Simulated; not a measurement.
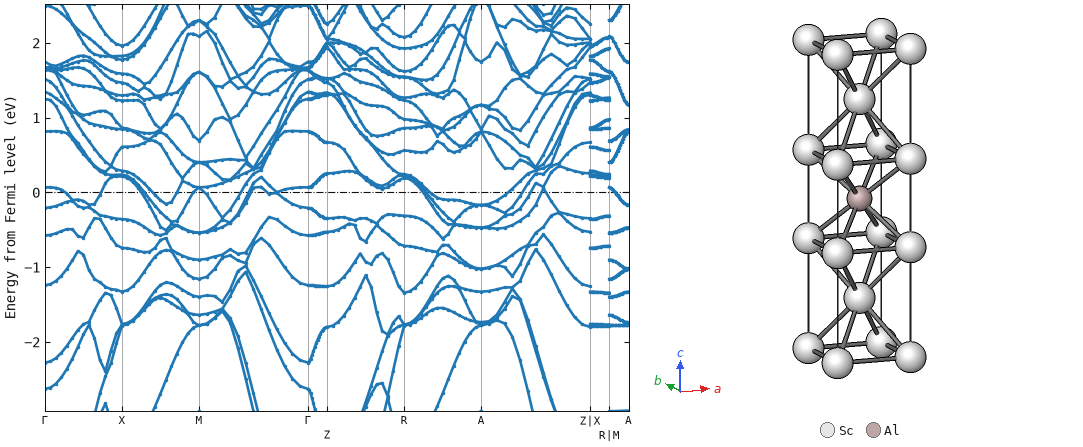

Band structure, beside the structure. Energies are counted from the Fermi level.

This input was run:

```
crystal:
  lattice:
    - [3.25181, 0.0, 0.0]
    - [0.0, 3.25181, 0.0]
    - [0.0, 0.0, 13.0465348]
  atoms:
    - { symbol: Sc, position: [0.0, 0.0, 0.643403] }
    - { symbol: Sc, position: [0.5, 0.5, 0.822378] }
    - { symbol: Sc, position: [0.0, 0.0, 0.0] }
    - { symbol: Sc, position: [0.5, 0.5, 0.177622] }
    - { symbol: Sc, position: [0.0, 0.0, 0.356597] }
    - { symbol: Al, position: [0.5, 0.5, 0.5] }
basis:
  ecutwfc: 420
kpoints:
  mp_grid: { grid: [12, 12, 4] }
  band_path:
    path:
      - [[0.0, 0.0, 0.0], [0.0, 0.5, 0.0], [0.5, 0.5, 0.0], [0.0, 0.0, 0.0], [0.0, 0.0, 0.5], [0.0, 0.5, 0.5], [0.5, 0.5, 0.5], [0.0, 0.0, 0.5]]
      - [[0.0, 0.5, 0.0], [0.0, 0.5, 0.5]]
      - [[0.5, 0.5, 0.0], [0.5, 0.5, 0.5]]
    npoints: 14
hamiltonian:
  xc: lda
scf:
  occupations: { method: gaussian, width: 0.1 }
  n_extra_bands: 15
output:
  forces: true
  stress: true
  eigenvalues: true
  populations: true
  dos: { projected: true, de: 0.02, nscf_kmesh: { grid: [15, 15, 5] } }
  bader: true
  write_density: true
  write_potential: true
  elf: true
  volumetric_format: npy
```

Run as:
```bash
dft run input.yaml --threads 4 --pin off --max-ram 8192MiB --backend cpu --events-out ev --progress --plain --runs-dir out
```

### Is there a gap at the Fermi level?

A metal: bands cross the Fermi level along this path.

### Which levels at A lie nearest to the Fermi level?

At A the nearest levels lie 0.17 eV below and 0.81 eV above the Fermi level.

The structure is an invented one, so it need not be a known or stable phase.

The LDA single point behind this (6 atoms in its input) needed 27 s on 4 threads of Arm Neoverse V2, with a peak memory of 0.81 GiB. The host was shared with other jobs. The program was a development build.
